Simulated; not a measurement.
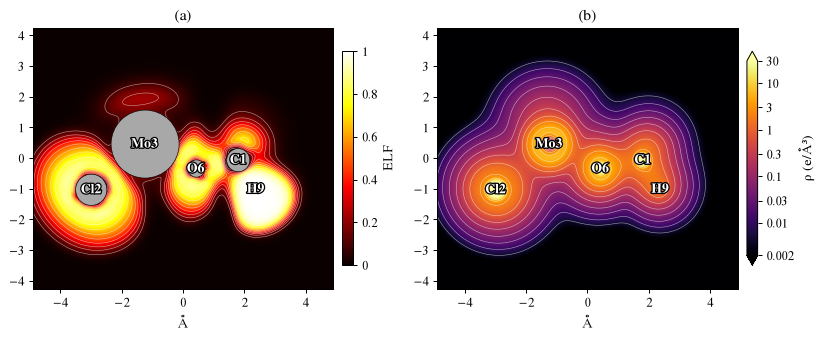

Figure. CH5ClMoN2O. (a) ELF; (b) electron density on the plane of atoms C1, O6 and Mo3. Grey discs cover the atomic cores in the ELF map.

Geometry: PBE0-D4/def2-SVP; core potentials replace the inner electrons of Mo.

These are results of isolated molecule in a Gaussian basis; Kohn-Sham density functional theory, functional PBE0, not measurements.

```csv
atom,x (Å),y (Å),z (Å)
C,-0.1650,-1.5231,1.2725
Cl,-0.5809,3.2378,0.2446
Mo,-0.0623,1.0804,-0.3724
N,1.5702,1.0429,-0.9034
N,-1.0627,0.6362,-1.6953
O,-0.2767,-0.1680,0.9795
H,0.8732,-1.8735,1.1370
H,-0.8317,-2.1239,0.6294
H,-0.4536,-1.6872,2.3233
H,2.3231,0.9418,-1.5803
H,-1.2656,0.3876,-2.6610
```

> Describe what can be read from this map.

- The section cuts through C, Cl, Mo, O and H sites.
- C–O (1.39 Å): ρ is about 2.1 e/Å³ halfway, with its minimum of 1.8 e/Å³ about 0.5 Å from C; the ELF peaks at about 0.85 between the atoms: a shared but strongly polarised pair.
- Mo–O (1.85 Å): the density is about 1.1 e/Å³ at the midpoint; the ELF peaks at about 0.80 in the valence shell of O, 0.5 Å from its nucleus, and drops to about 0.25 between the two atoms.
- Mo–Cl (2.30 Å): the density is about 0.63 e/Å³ at the midpoint; the ELF peaks at about 0.85 in the valence shell of Cl, 0.8 Å from its nucleus, and is about 0.35 at the midpoint.
- C–H (1.10 Å): ρ is about 2 e/Å³ halfway; the ELF climbs to about 1 towards the hydrogen, as it does in any bond to H: a covalent bond by its length.

Time and hardware: the run behind this (11 atoms in its input) took 7.8 s (wall time) on 2 threads of Arm Neoverse V2. The command was `dft run input.yaml --threads 2 --pin off --max-ram 6090MiB --events-out events.jsonl --progress --plain --runs-dir runs`. The host was shared, and the program was a development build.
